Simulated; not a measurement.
# Ligand exchange: Ga(CH3)(NH2)2 + Zr(NH2)4 → Ga(NH2)3 + Zr(CH3)(NH2)3

Species: Ga(CH3)(NH2)2, singlet; Zr(NH2)4, singlet; Ga(NH2)3, singlet; Zr(CH3)(NH2)3, singlet. The partners trade CH3 for NH2: Ga–CH3 and Zr–NH2 bonds give way to Ga–NH2 and Zr–CH3.

Shapes, held fixed at every level: PBE0-D4/def2-TZVP. Flexible molecules stand in one conformer, not always the lowest. Programs: an electronic-structure code. Electronic energies: no zero-point or thermal term.

| level | kind | ΔE (kJ/mol) | less CCSD(T)/def2-TZVPP |
| --- | --- | --- | --- |
| SPW92/def2-TZVPP | LDA | +74.9 | +5.9 |
| PBE-D4/def2-TZVPP | GGA | +73.0 | +4.0 |
| r2SCAN-D4/def2-TZVPP | meta-GGA | +70.7 | +1.7 |
| B3LYP-D4/def2-TZVPP | global hybrid | +72.7 | +3.7 |
| wB97X-V/def2-TZVPP | range-separated hybrid | +70.4 | +1.4 |
| MP2/def2-TZVPP | perturbation theory | +70.3 | +1.3 |
| CCSD/def2-SVP | coupled cluster or CI | +73.7 | +4.7 |
| CCSD(T)/def2-TZVPP | coupled cluster or CI | +69.0 | 0.0 |

The highest level, CCSD(T)/def2-TZVPP, gives ΔE = +69.0 kJ/mol; the levels span +69.0 to +74.9. The column of differences is taken from that level and isn't an error. No measured value is set beside it here. For atoms past krypton def2 sets carry core potentials with scalar relativity. Relativity is left out for Ga. Outer-core shells of Ga, Zr are correlated, in sets that cover them unevenly.

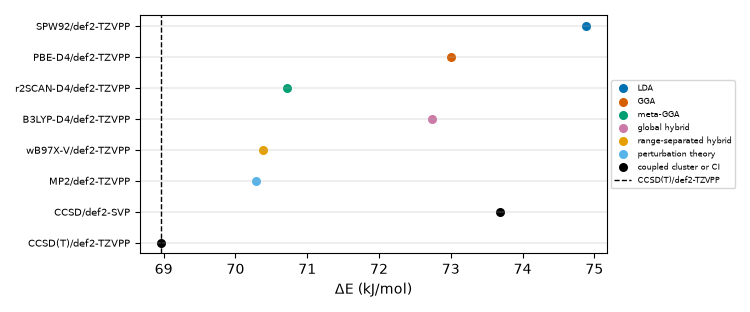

The values of the table, level by level.

Cost: 31 timed runs behind this (inputs of 10 to 14 atoms) took 0.9 s to 24 min of wall time each (median 4.2 s), on 2 to 4 threads of AMD EPYC 7R13 or Arm Neoverse V2 (where recorded), plus one NVIDIA H100 GPU for 8 of the runs. Some hosts and some GPUs were shared, and the program was a development build.
